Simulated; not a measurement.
## Geometry relaxation of GeH₃SClF₂ (part 1 of 2)

System: GeH₃SClF₂.
Method: RKS B3LYP-D4/def2-SVP.

The input holds or restrains some coordinates. It belongs to a series of runs on one base structure; here: pulled along the bonds that form and break, towards end B. Figures and captions count atoms from 1; the log counts them from 0 in places.

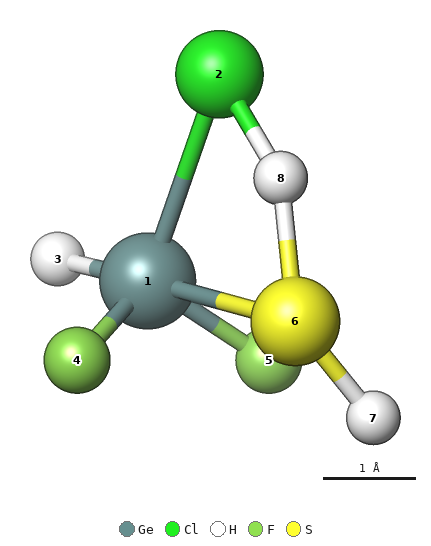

The structure as given in the input (ball-and-stick view, seen at a tilt; atoms are numbered from 1 in the order of the input). Sticks mark near contacts. Bond lengths as drawn: Cl–Ge 2.57 Å, Cl–H 1.54 Å, F–Ge 1.68 Å, Ge–H 1.55 Å, Ge–S 2.55 Å and H–S 1.40 to 1.59 Å.

**Input file**
```yaml
crystal:
  periodic: [false, false, false]
  atoms:
    - { symbol: Ge, position_ang: [0.0, 0.0, 0.0] }
    - { symbol: Cl, position_ang: [0.0, 0.0, 2.57] }
    - { symbol: H, position_ang: [1.4616, 0.0, -0.5162] }
    - { symbol: F, position_ang: [-0.7913, 1.3709, -0.5594] }
    - { symbol: F, position_ang: [-0.7913, -1.3709, -0.5594] }
    - { symbol: S, position_ang: [-2.4199, 0.0, 0.8041] }
    - { symbol: H, position_ang: [-3.1755, -0.8728, 0.0121] }
    - { symbol: H, position_ang: [-1.4563, 0.0, 2.0643] }
basis:
  gaussian: { orbitals: def2-SVP }
hamiltonian:
  xc: b3lyp
  dispersion: d4
relax:
  f_tol: 0.15
  max_steps: 25
  restrain:
    - { distance: [0, 5], at: 2.25, k: 30.0 }
    - { distance: [7, 1], at: 1.37, k: 30.0 }
    - { distance: [0, 1], at: 3.42, k: 30.0 }
    - { distance: [7, 5], at: 2.6, k: 30.0 }
output:
  orbitals: {}
```

Machine: 4 threads of AMD EPYC (Zen 5), 32 GiB of memory available, shared host.

Launched with:
```bash
dft run input.yaml --threads 4 --pin off --max-ram 5120MiB --backend cpu --events-out ev --progress --plain --runs-dir out
```

**Log**
```
The last accepted step is kept in [file] (removed where the run ends without a failure and the disk answers)
Engine: dft, x86_64-unknown-linux-gnu
Functional definition: B3LYP
  parameter a0 = 0.2
  parameter ax = 0.72
  parameter ac = 0.81
  exchange = (1 - a0 - ax)*slater_x + ax*b88_x + a0*exact_x
  correlation = (1 - ac)*vwn_rpa_c + ac*lyp_c
1130 factors; integrals over basis functions are off by at most 3.7e-4 eV
mean field evaluation 1: about -85337.1621 eV, gradient 5.2e1 eV
mean field evaluation 2: about -85323.5730 eV, gradient 1.0e2 eV
mean field evaluation 4: about -85341.5645 eV, gradient 5.0e0 eV
mean field evaluation 8: about -85341.6592 eV, gradient 8.0e-2 eV
mean field evaluation 16: about -85341.6592 eV, gradient 5.0e-5 eV
mean field -85341.65916439 eV, -3136.2481276371 hartree, gradient 5.0e-5 eV, S^2 0.000000; 0 other end points of the search recorded, 0 dependent functions left out
the calculation of the forces begins
reference -85341.65939833 eV, -3136.2481362343 hartree; 43, 43 occupied and 68, 68 virtual orbitals, 1130 factors
relax step   1: F+E_penalty+E_count = -85342.02743732 eV  Δ(F+E_penalty+E_count) = +0.000e0 eV  max|allowed force component| = 2.896e0 eV/Å  E_restraint = 28.04032417 eV  max|allowed force component, restraints' pulls added| = 2.652e1 eV/Å  Δτ_max = 0.0000 Å  (28 SCF iters, accepted)
  distance Ge 0 - S 5 = 2.5500 Å
  distance H 7 - Cl 1 = 1.5416 Å
  distance Ge 0 - Cl 1 = 2.5700 Å
  distance H 7 - S 5 = 1.5864 Å
these checks for a lower state are left out or cut short: starts, cluster_reference, orbital_swaps, neighbouring_geometries, increment
1130 factors; integrals over basis functions are off by at most 3.4e-4 eV
mean field -85341.60482856 eV, -3136.2461308322 hartree, gradient 1.7e-5 eV, S^2 0.000000; 0 other end points of the search recorded, 0 dependent functions left out
[... from here on the field's lines of each further geometry are left out, up to the last ...]
relax step   2: F+E_penalty+E_count = -85341.96093929 eV  Δ(F+E_penalty+E_count) = +6.650e-2 eV  max|allowed force component| = 3.541e0 eV/Å  E_restraint = 12.27828303 eV  max|allowed force component, restraints' pulls added| = 1.748e1 eV/Å  Δτ_max = 0.1948 Å  (38 SCF iters, accepted)
relax step   3: F+E_penalty+E_count = -85342.11184117 eV  Δ(F+E_penalty+E_count) = -1.509e-1 eV  max|allowed force component| = 3.769e0 eV/Å  E_restraint = 3.71120084 eV  max|allowed force component, restraints' pulls added| = 8.798e0 eV/Å  Δτ_max = 0.1947 Å  (37 SCF iters, accepted)
relax step   4: F+E_penalty+E_count = -85343.28859903 eV  Δ(F+E_penalty+E_count) = -1.177e0 eV  max|allowed force component| = 1.628e0 eV/Å  E_restraint = 0.23151605 eV  max|allowed force component, restraints' pulls added| = 2.317e0 eV/Å  Δτ_max = 0.1923 Å  (35 SCF iters, accepted)
relax step   5: F+E_penalty+E_count = -85344.07654561 eV  Δ(F+E_penalty+E_count) = -7.879e-1 eV  max|allowed force component| = 8.467e-1 eV/Å  E_restraint = 0.03013788 eV  max|allowed force component, restraints' pulls added| = 8.467e-1 eV/Å  Δτ_max = 0.1948 Å  (33 SCF iters, accepted)
relax step   6: F+E_penalty+E_count = -85344.48541214 eV  Δ(F+E_penalty+E_count) = -4.089e-1 eV  max|allowed force component| = 1.017e0 eV/Å  E_restraint = 0.01548676 eV  max|allowed force component, restraints' pulls added| = 8.419e-1 eV/Å  Δτ_max = 0.2000 Å  (30 SCF iters, accepted)
relax step   7: F+E_penalty+E_count = -85344.75642878 eV  Δ(F+E_penalty+E_count) = -2.710e-1 eV  max|allowed force component| = 1.547e0 eV/Å  E_restraint = 0.00152926 eV  max|allowed force component, restraints' pulls added| = 1.409e0 eV/Å  Δτ_max = 0.1940 Å  (30 SCF iters, accepted)
relax step   8: F+E_penalty+E_count = -85345.02058540 eV  Δ(F+E_penalty+E_count) = -2.642e-1 eV  max|allowed force component| = 1.270e0 eV/Å  E_restraint = 0.01032316 eV  max|allowed force component, restraints' pulls added| = 6.492e-1 eV/Å  Δτ_max = 0.2000 Å  (29 SCF iters, accepted)
relax step   9: F+E_penalty+E_count = -85345.10697133 eV  Δ(F+E_penalty+E_count) = -8.639e-2 eV  max|allowed force component| = 1.078e0 eV/Å  E_restraint = 0.02124143 eV  max|allowed force component, restraints' pulls added| = 1.757e-1 eV/Å  Δτ_max = 0.2000 Å  (30 SCF iters, accepted)
relax step  10: F+E_penalty+E_count = -85345.11492392 eV  Δ(F+E_penalty+E_count) = -7.953e-3 eV  max|allowed force component| = 1.003e0 eV/Å  E_restraint = 0.02245713 eV  max|allowed force component, restraints' pulls added| = 6.480e-2 eV/Å  Δτ_max = 0.0876 Å  (29 SCF iters, accepted)
relax step  11: F+E_penalty+E_count = -85345.08389952 eV  Δ(F+E_penalty+E_count) = +3.102e-2 eV  max|allowed force component| = 1.592e0 eV/Å  E_restraint = 0.00754168 eV  max|allowed force component, restraints' pulls added| = 1.604e0 eV/Å  Δτ_max = 0.1951 Å  (29 SCF iters, rejected (line search))
relax step  12: F+E_penalty+E_count = -85345.11274258 eV  Δ(F+E_penalty+E_count) = +2.181e-3 eV  max|allowed force component| = 1.147e0 eV/Å  E_restraint = 0.01594047 eV  max|allowed force component, restraints' pulls added| = 4.027e-1 eV/Å  Δτ_max = 0.0959 Å  (29 SCF iters, accepted)
relax step  13: F+E_penalty+E_count = -85345.11682553 eV  Δ(F+E_penalty+E_count) = -4.083e-3 eV  max|allowed force component| = 1.188e0 eV/Å  E_restraint = 0.01377220 eV  max|allowed force component, restraints' pulls added| = 5.691e-1 eV/Å  Δτ_max = 0.0975 Å  (29 SCF iters, accepted)
relax step  14: F+E_penalty+E_count = -85345.13002518 eV  Δ(F+E_penalty+E_count) = -1.320e-2 eV  max|allowed force component| = 1.228e0 eV/Å  E_restraint = 0.01235242 eV  max|allowed force component, restraints' pulls added| = 7.256e-1 eV/Å  Δτ_max = 0.1489 Å  (29 SCF iters, accepted)
relax step  15: F+E_penalty+E_count = -85345.13740711 eV  Δ(F+E_penalty+E_count) = -7.382e-3 eV  max|allowed force component| = 1.320e0 eV/Å  E_restraint = 0.00815377 eV  max|allowed force component, restraints' pulls added| = 1.051e0 eV/Å  Δτ_max = 0.1935 Å  (29 SCF iters, accepted)
relax step  16: F+E_penalty+E_count = -85345.14944750 eV  Δ(F+E_penalty+E_count) = -1.204e-2 eV  max|allowed force component| = 1.179e0 eV/Å  E_restraint = 0.00846156 eV  max|allowed force component, restraints' pulls added| = 7.512e-1 eV/Å  Δτ_max = 0.1942 Å  (29 SCF iters, accepted)
relax step  17: F+E_penalty+E_count = -85345.17790593 eV  Δ(F+E_penalty+E_count) = -2.846e-2 eV  max|allowed force component| = 1.043e0 eV/Å  E_restraint = 0.01463353 eV  max|allowed force component, restraints' pulls added| = 2.499e-1 eV/Å  Δτ_max = 0.1900 Å  (29 SCF iters, accepted)
the calculation of the forces begins
reference -85344.86728978 eV, -3136.3660240705 hartree; 43, 43 occupied and 68, 68 virtual orbitals, 1130 factors
relax step  18: F+E_penalty+E_count = -85345.19798549 eV  Δ(F+E_penalty+E_count) = -2.008e-2 eV  max|allowed force component| = 8.545e-1 eV/Å  E_restraint = 0.01994279 eV  max|allowed force component, restraints' pulls added| = 7.736e-2 eV/Å  Δτ_max = 0.1414 Å  (30 SCF iters, accepted)
```

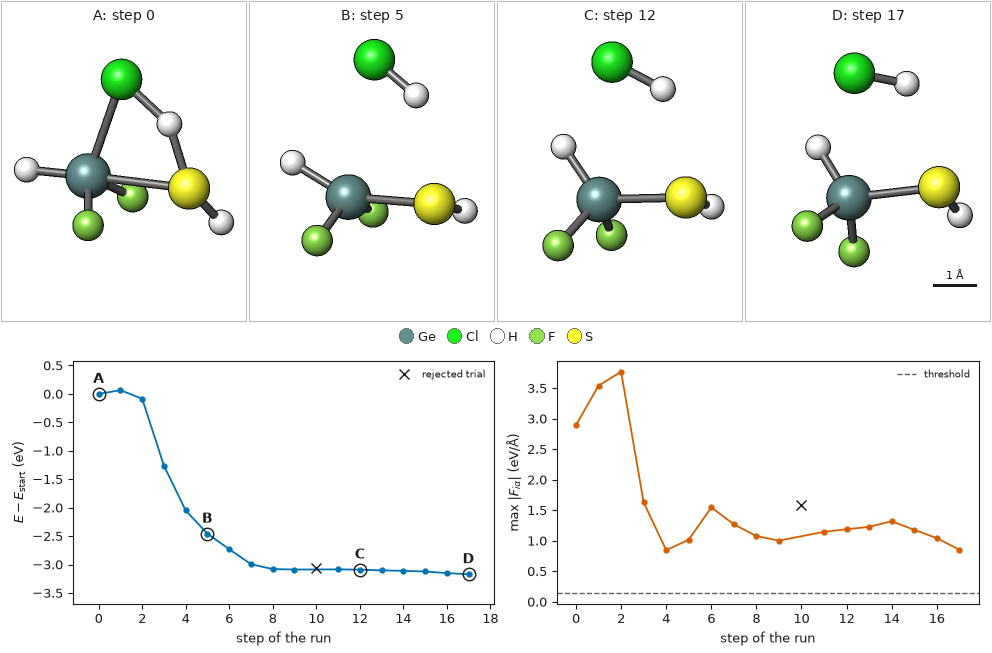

Frames of the restrained relaxation (ball-and-stick view, seen at a tilt) above the curves, on which the letters mark them (the first geometry is step 0 here and step 1 in the log).

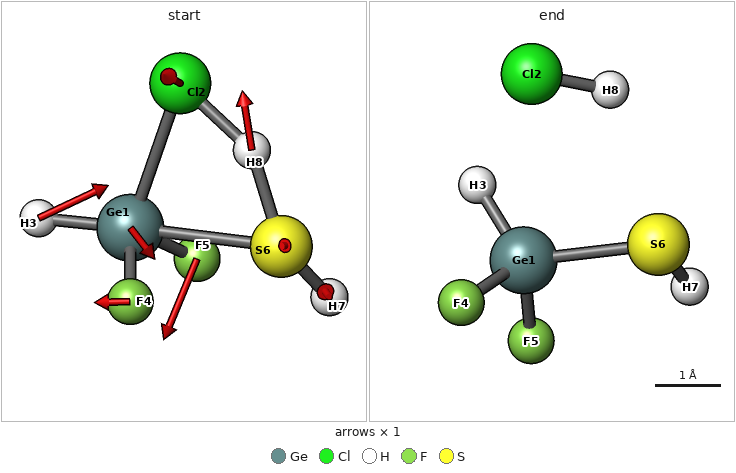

Before (left) and after (right) the restrained relaxation, at one scale (ball-and-stick view, seen at a tilt). The red arrows give the displacements, at true length. After 17 geometry steps the energy has fallen by 3.171 eV. Largest force component: 2.9 eV/Å at the start, 0.85 eV/Å at the end. The line search rejected the trial step at point 10 (counted from 0) and went back. The atom that moves furthest after the best rigid fit is F5 (1.39 Å). By element the largest moves are F 1.39 Å, H 1.23 Å, Cl 0.85 Å, Ge 0.65 Å, S 0.29 Å. Among the contacts that change: S6–H8 1.586 → 2.601 Å, Ge1–Cl2 2.570 → 3.423 Å, Ge1–S6 2.550 → 2.242 Å, Cl2–H8 1.542 → 1.335 Å. Bonds break: Ge1–Cl2 (2.57 → 3.42 Å), S6–H8 (1.59 → 2.60 Å). Among the angles that change: H3–Ge1–S6 178.9° → 119.8°, F4–Ge1–S6 70.0° → 109.3°, F5–Ge1–S6 70.0° → 103.9°. (Atoms are counted from 1 in the order of the input.)

```
  distance Ge 0 - S 5 = 2.2420 Å
  distance H 7 - Cl 1 = 1.3346 Å
  distance Ge 0 - Cl 1 = 3.4230 Å
  distance H 7 - S 5 = 2.6007 Å
1130 factors; integrals over basis functions are off by at most 2.8e-4 eV
mean field -85344.86704808 eV, -3136.3660151883 hartree, gradient 1.0e-5 eV, S^2 0.000000; 1 other end points of the search recorded, 0 dependent functions left out
the calculation of the forces begins
reference -85344.86728978 eV, -3136.3660240705 hartree; 43, 43 occupied and 68, 68 virtual orbitals, 1130 factors
Total energy: -85345.19822719 eV, -3136.3781857962 hartree
Atom 0 at    -0.528570    -0.124416    -0.341682 Å, force    -0.225029    -0.110327    -0.011049 eV/Å
Atom 1 at     0.088337     0.828042     2.887694 Å, force    -0.849903    -0.595813     0.051224 eV/Å
Atom 2 at     0.720261    -0.745248     0.274230 Å, force     0.015834     0.024109     0.024445 eV/Å
Atom 3 at    -0.201823     1.507564    -0.811559 Å, force     0.009440     0.012589     0.002672 eV/Å
Atom 4 at    -0.855377    -0.979859    -1.821992 Å, force     0.007280     0.030038     0.001303 eV/Å
Atom 5 at    -2.475822    -0.201537     0.766757 Å, force     0.174435     0.007825    -0.097494 eV/Å
Atom 6 at    -2.926156    -1.203993    -0.027149 Å, force     0.013465     0.020642     0.015939 eV/Å
Atom 7 at    -0.993551     0.046646     2.889203 Å, force     0.854478     0.610938     0.012959 eV/Å
Dipole moment:    -0.139921    -0.451027     0.361891 e Å
```

Timing: the B3LYP-D4/def2-SVP relaxation behind this (8 atoms in its input) took 16 s of wall time on 4 threads of AMD EPYC 9R45 (Zen 5). The machine was shared with other jobs. The program was a development build.
